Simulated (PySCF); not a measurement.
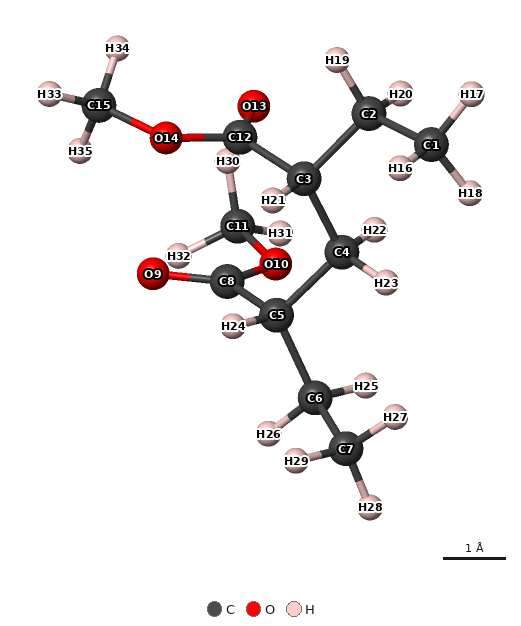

*The input geometry (ball-and-stick view, seen at a tilt; atoms are numbered from 1 in the order of the input).*

NMR shielding calculation of C11H20O4

C11H20O4, computed with GIAO PBE0/6-31G* NMR shielding, non-relativistic, gas phase (PySCF 2.14.0).

The geometry comes from this level: GFN2-xTB. Figures and captions count atoms from 1; the log counts them from 0 in places.

What the program printed
```
coarse grid: 28696 points
cycle   1  E = -731.1217243021  dE =  2.214e+00  |g| = 1.225e+00  |ddm| = 5.333e+00
cycle   2  E = -730.5745365895  dE =  5.472e-01  |g| = 2.112e+00  |ddm| = 2.494e+00
cycle   3  E = -731.3972012681  dE = -8.227e-01  |g| = 3.421e-01  |ddm| = 1.773e+00
cycle   4  E = -731.4200586448  dE = -2.286e-02  |g| = 1.013e-01  |ddm| = 3.556e-01
cycle   5  E = -731.4217055314  dE = -1.647e-03  |g| = 3.396e-02  |ddm| = 8.664e-02
cycle   6  E = -731.4219598610  dE = -2.543e-04  |g| = 5.945e-03  |ddm| = 3.654e-02
cycle   7  E = -731.4219673013  dE = -7.440e-06  |g| = 1.862e-03  |ddm| = 7.056e-03
final grid: 275560 points
cycle   8  E = -731.2908419063  dE = -8.009e-05  |g| = 1.790e-02  |ddm| = 5.347e-02
cycle   9  E = -731.2907640289  dE =  7.788e-05  |g| = 2.682e-02  |ddm| = 3.680e-02
cycle  10  E = -731.2909105154  dE = -1.465e-04  |g| = 3.925e-03  |ddm| = 2.269e-02
cycle  11  E = -731.2909135096  dE = -2.994e-06  |g| = 6.970e-04  |ddm| = 3.157e-03
cycle  12  E = -731.2909135927  dE = -8.308e-08  |g| = 2.438e-04  |ddm| = 7.172e-04
cycle  13  E = -731.2909136037  dE = -1.108e-08  |g| = 6.989e-05  |ddm| = 2.324e-04
cycle  14  E = -731.2909136047  dE = -9.434e-10  |g| = 2.910e-05  |ddm| = 8.798e-05
```

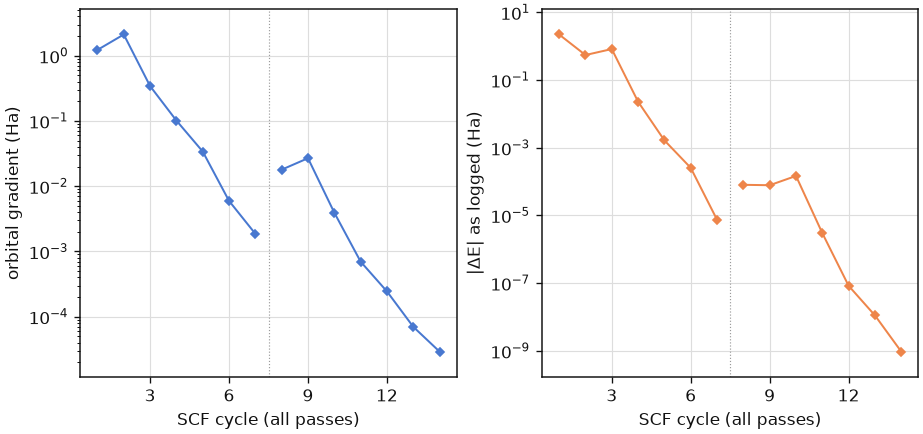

*Convergence of the self-consistent field: orbital gradient and size of the energy change against the SCF cycle. The dotted line marks the change from a coarse to the final integration grid.*

The first 7 cycles use a coarse grid, the final grid takes over at cycle 8, and the field converges after 14 cycles in all.

```
converged SCF energy = -731.2909136047

GIAO shielding tensors (ppm)
atom      isotropic    diamagn.    paramagn.     s11        s22        s33       span
  0 C      182.705     246.942     -64.237    171.069    181.634    195.414     24.345
  1 C      168.245     244.529     -76.285    156.037    167.270    181.428     25.391
  2 C      147.371     249.196    -101.825    136.961    145.128    160.023     23.062
  3 C      163.957     251.055     -87.098    144.196    169.895    177.779     33.583
  4 C      147.097     249.504    -102.407    135.419    143.391    162.480     27.061
  5 C      168.900     244.835     -75.935    157.508    167.771    181.421     23.913
  6 C      182.265     247.142     -64.877    169.005    181.868    195.923     26.918
  7 C       28.856     252.823    -223.968    -61.007     51.335     96.239    157.246
  8 O      -54.037     402.796    -456.833   -317.002   -167.378    322.268    639.270
  9 O      175.023     401.620    -226.597      0.611    251.087    273.370    272.759
 10 C      145.807     244.716     -98.908    113.622    135.037    188.763     75.141
 11 C       28.044     253.116    -225.072    -60.854     51.140     93.847    154.702
 12 O      -30.600     404.652    -435.252   -280.751   -171.077    360.028    640.779
 13 O      157.668     400.102    -242.434     -9.415    239.444    242.974    252.389
 14 C      146.982     245.336     -98.354    117.259    135.125    188.562     71.303
 15 H       31.684      30.218       1.466     27.489     29.985     37.577     10.088
 16 H       31.274      28.796       2.479     26.532     28.474     38.816     12.284
 17 H       31.257      30.656       0.601     26.137     31.768     35.865      9.728
 18 H       30.710      30.988      -0.278     24.850     31.236     36.044     11.194
 19 H       30.638      31.778      -1.139     26.026     31.268     34.622      8.596
 20 H       30.070      35.702      -5.632     27.553     29.918     32.739      5.185
 21 H       30.354      35.851      -5.497     27.267     30.615     33.180      5.913
 22 H       30.368      36.209      -5.841     23.448     33.602     34.054     10.606
 23 H       30.206      35.962      -5.756     27.182     30.996     32.442      5.259
 24 H       30.712      31.979      -1.267     26.016     31.408     34.711      8.695
 25 H       30.700      31.003      -0.303     24.920     31.386     35.795     10.875
 26 H       31.273      30.860       0.413     26.126     31.894     35.798      9.671
 27 H       31.270      28.895       2.375     26.515     28.480     38.817     12.302
 28 H       31.634      30.342       1.292     27.284     29.905     37.713     10.429
 29 H       28.680      29.954      -1.274     23.446     29.086     33.508     10.062
 30 H       29.042      29.351      -0.309     24.816     27.377     34.933     10.117
 31 H       28.093      28.743      -0.650     24.324     26.043     33.911      9.587
 32 H       29.126      29.224      -0.098     24.938     27.405     35.035     10.096
 33 H       28.243      28.813      -0.571     24.499     26.370     33.859      9.361
 34 H       28.505      29.941      -1.436     23.042     29.587     32.885      9.844
```

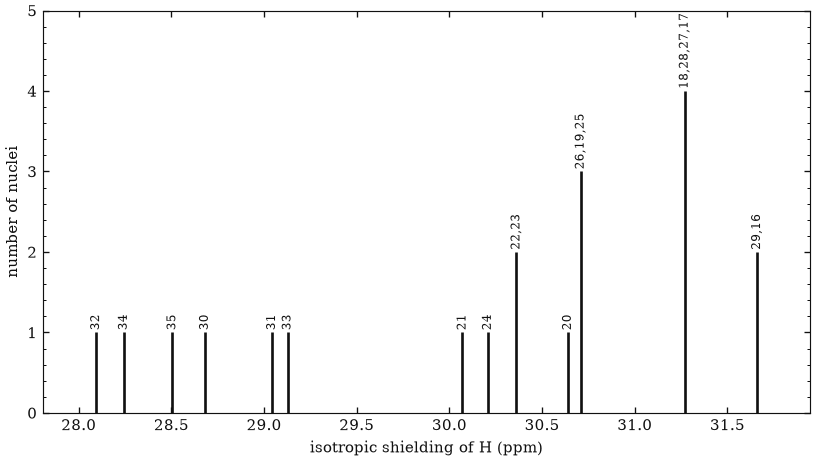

*Isotropic shieldings of the hydrogen nuclei in this fixed geometry, labelled by atom number; shielding grows to the right, so chemical shift grows to the left.*

The least shielded is H32 (28.1 ppm), the most shielded H16 (31.7 ppm).

This output came from the following input.

Input
```
{"job": {"xc": "PBE0", "basis": "6-31G*", "kind": "nmr", "pop": false}, "charge": 0, "multiplicity": 1}
C      1.864549    -1.661816    -2.748112
C      1.896649    -0.333489    -2.002566
C      1.224852    -0.398426    -0.622376
C     -0.284752    -0.648165    -0.720528
C     -0.966116    -0.645165     0.653836
C     -2.386096    -1.233037     0.599851
C     -2.392662    -2.749425     0.449684
C     -1.059169     0.773910     1.186964
O     -0.607626     1.139312     2.243857
O     -1.744261     1.559799     0.360270
C     -1.816677     2.937713     0.699673
C      1.475201     0.923031     0.081891
O      1.098641     1.997757    -0.313760
O      2.199437     0.745102     1.183737
C      2.443520     1.893447     1.988189
H      2.295334    -2.452584    -2.137839
H      2.442592    -1.584930    -3.665766
H      0.849114    -1.942354    -3.013736
H      2.937973    -0.032794    -1.863182
H      1.405560     0.440871    -2.594337
H      1.691057    -1.186477    -0.023555
H     -0.737098     0.126150    -1.342402
H     -0.447639    -1.615263    -1.194193
H     -0.367029    -1.219194     1.368396
H     -2.927877    -0.771119    -0.226961
H     -2.904394    -0.972262     1.525767
H     -1.935522    -3.057947    -0.486807
H     -3.415035    -3.119251     0.463370
H     -1.848922    -3.215674     1.268124
H     -0.871568     3.417300     0.437597
H     -2.632090     3.357216     0.115656
H     -2.002377     3.056066     1.768987
H      3.265965     1.636266     2.650547
H      2.701130     2.747472     1.358895
H      1.543905     2.120515     2.563393
```

The first line tells a small driver script what to run in PySCF; the rest is the geometry in Å.

Command:
```bash
OMP_NUM_THREADS=1 python <driver script> task.json out
```

Results in brief

```csv
quantity,value
outcome,converged
total energy,−731.290914 hartree
HOMO,−7.32 eV
LUMO,0.47 eV
dipole moment,1.21 D
"isotropic shielding, C",28.0 to 182.7 ppm
"isotropic shielding, O",−54.0 to 175.0 ppm
"isotropic shielding, H",28.1 to 31.7 ppm
hardware,"1 CPU thread, shared host"
wall time,57 s
peak memory,1.4 GiB
```

Hardware: one thread of AMD EPYC 9R45. The machine was shared with other jobs.
